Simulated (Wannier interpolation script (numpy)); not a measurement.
# Spin Hall effect in a buckled honeycomb sheet of AlAs

Buckled honeycomb sheet of AlAs, a = 4.059 Å in the plane, relaxed without spin–orbit coupling. Bands with spin–orbit coupling from PBE in the unnamed code were turned into Wannier functions on 4 × 4 × 1 k-points and interpolated to 148 × 148 × 1 for the sum, with Fermi occupations at 300 K. The spin points along the normal z, the current along x and the field along y; exchanging x and y turns the sign.

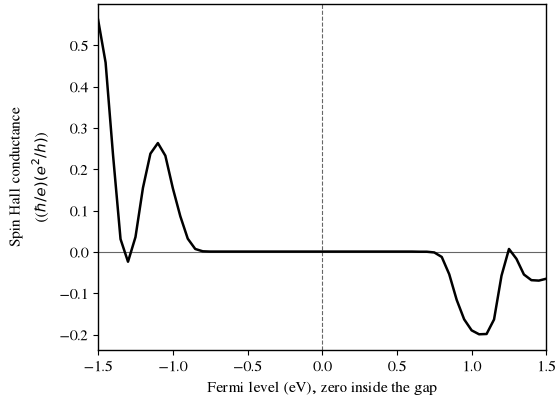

With the Fermi level in the gap the spin Hall conductance is practically zero. The curve lies farthest from zero at −1.50 eV, the edge of the range, with 0.56 (ħ/e)(e²/h). The bands are held fixed while the Fermi level moves. This is the intrinsic part alone; skew scattering and side jump are left out. Whether such a sheet can be made isn't tested here.

Unless a measurement is named, the values are calculated.

Run time: 2.8 s on 4 threads of Arm Neoverse V1, shared host (Wannier interpolation script, sums over meshes up to 148×148×1, PBE, spin-orbit, AlAs, 2 atoms, k-mesh 4×4×1, cutoff 910 eV). The earlier runs whose files it reads are not counted.
